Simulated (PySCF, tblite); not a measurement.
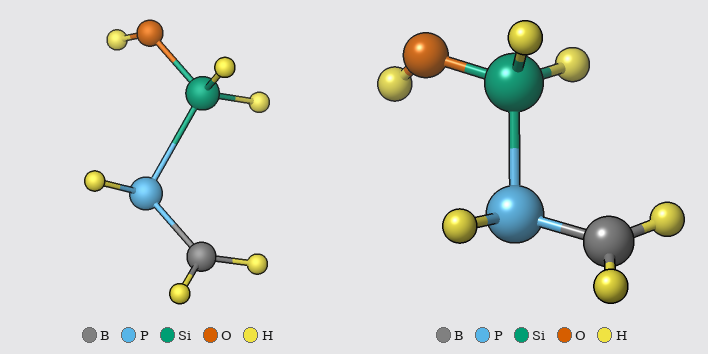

The same structure drawn twice, from different directions.

Computed geometry: GFN2-xTB optimisation. A GFN2-xTB frequency run at this geometry shows a minimum.

Question: Count the atoms of each element.

Answer: BH₆OPSi, 10 atoms: 1 boron, 6 hydrogen, 1 oxygen, 1 phosphorus and 1 silicon.

Question: How many sets of symmetry-equivalent atoms are there?

Answer: 10: 1 B, 1 P, 1 Si, 1 O, 1 H, 1 H, 1 H, 1 H, 1 H, 1 H.

Question: Describe its rings.

Answer: It has no ring.

The parts below concern this one geometry. Atoms keep their numbers from picture to picture.

## Shape

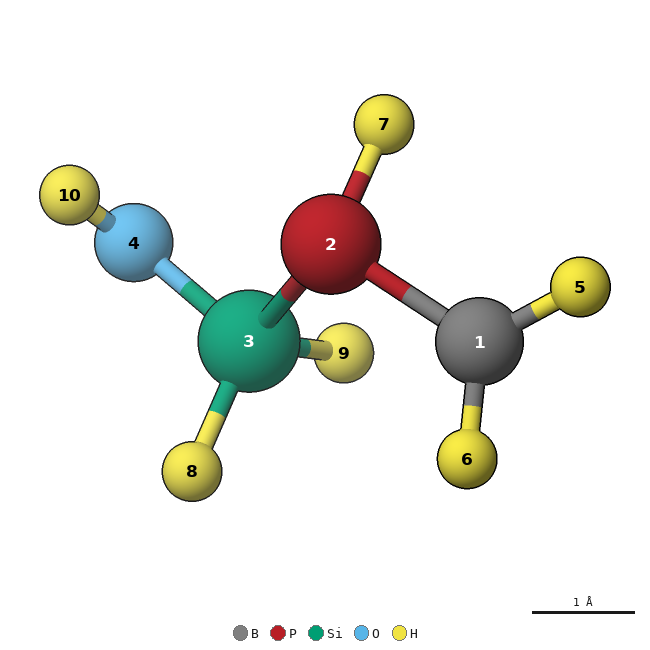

Numbered structure. A GFN2-xTB frequency run at this geometry shows a minimum.

What are the angles P2–B1–H5, P2–B1–H6, B1–P2–Si3, B1–P2–H7, Si3–P2–H7, P2–Si3–O4, P2–Si3–H8, P2–Si3–H9, O4–Si3–H8, O4–Si3–H9, Si3–O4–H10?

```tsv
angle	degrees
P2–B1–H5	120.9
P2–B1–H6	118.1
B1–P2–Si3	107.4
B1–P2–H7	104.2
Si3–P2–H7	102.0
P2–Si3–O4	108.6
P2–Si3–H8	105.7
P2–Si3–H9	115.9
O4–Si3–H8	111.7
O4–Si3–H9	101.5
Si3–O4–H10	122.5
```

## Bond orders

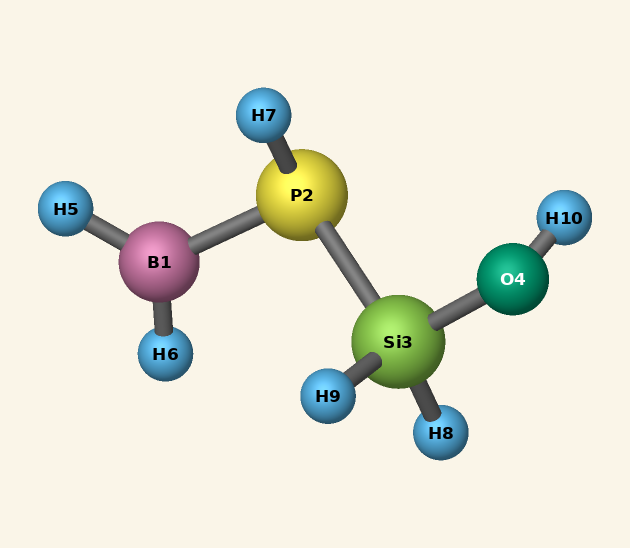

Every bond is drawn as one stick. A GFN2-xTB frequency run at this geometry shows a minimum. Method: PBE0/pcSseg-1 (PySCF 2.14.0).

Question: Which bond has the highest Mayer bond order?

Answer: B1–P2, 1.26, at a length of 1.821 Å.

List the Mayer bond orders of B1–P2, B1–H5, B1–H6, P2–Si3, P2–H7, Si3–O4, Si3–H8, Si3–H9, O4–H10.

| bond | Mayer order | length (Å) |
| --- | --- | --- |
| B1–P2 | 1.26 | 1.821 |
| B1–H5 | 0.98 | 1.169 |
| B1–H6 | 0.97 | 1.171 |
| P2–Si3 | 0.91 | 2.232 |
| P2–H7 | 0.92 | 1.379 |
| Si3–O4 | 1.02 | 1.620 |
| Si3–H8 | 0.89 | 1.464 |
| Si3–H9 | 0.91 | 1.458 |
| O4–H10 | 0.93 | 0.954 |

## NMR shielding

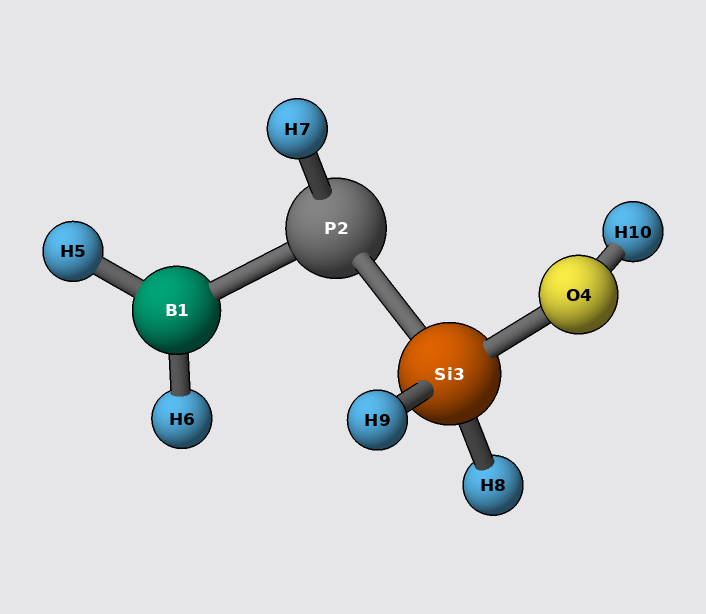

A GFN2-xTB frequency run at this geometry shows a minimum. Method: GIAO PBE0/pcSseg-1 NMR shielding, non-relativistic, gas phase (PySCF 2.14.0). Principal shieldings σ11 ≤ σ22 ≤ σ33, span Ω = σ33 − σ11, skew κ = 3(σiso − σ22)/Ω.

Give the shielding tensors of the B atoms.

```tsv
atom	σ11	σ22	σ33	σiso	Ω	κ
B1	−88.2	−7.1	151.3	18.7	239.6	0.32
```

Shieldings and span in ppm.

## Dipole moment

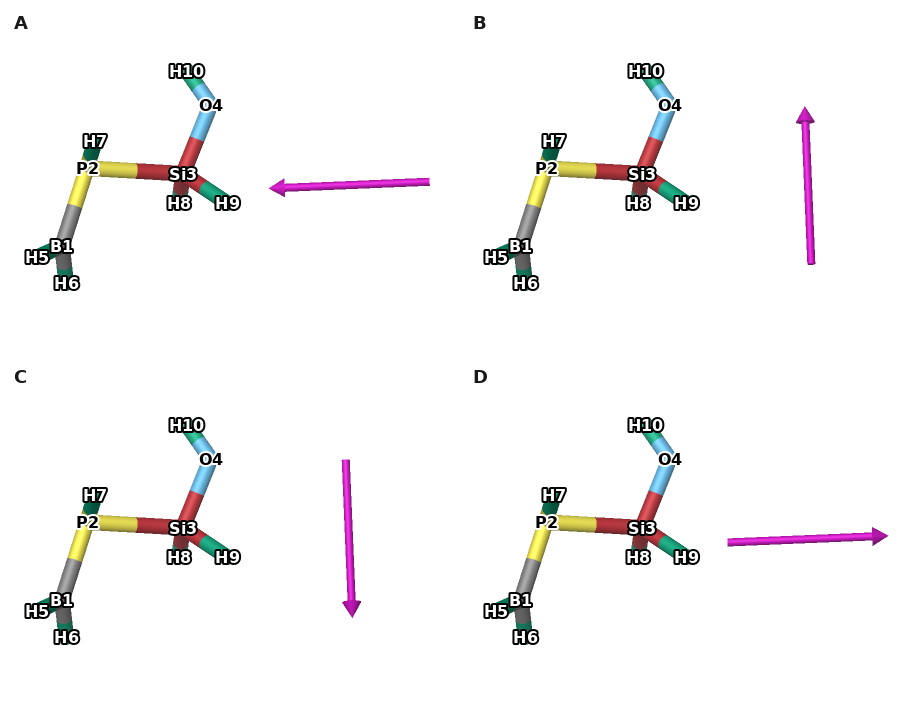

The same molecule four times, each with an arrow. A GFN2-xTB frequency run at this geometry shows a minimum. Level of theory: PBE0/pcSseg-1, gas phase (PySCF 2.14.0).

Question: Which arrow points along the dipole moment, from the negative to the positive end?

Answer: B. The dipole moment is 0.76 D; it points from the side of H6 to the side of H10 (the outermost atoms at the two ends).

The geometry is semi-empirical. Around B, P, Si such bond lengths and angles can be off by a tenth of an ångström or more and by several degrees, and values that hang on the shape move with them.

Wall times with 10 atoms in the input: PBE0/pcSseg-1 NMR shielding in PySCF, 7.8 s, on one thread of Arm Neoverse V1. Time covers all that its run computed. The hosts were shared with other jobs, which can slow a run.
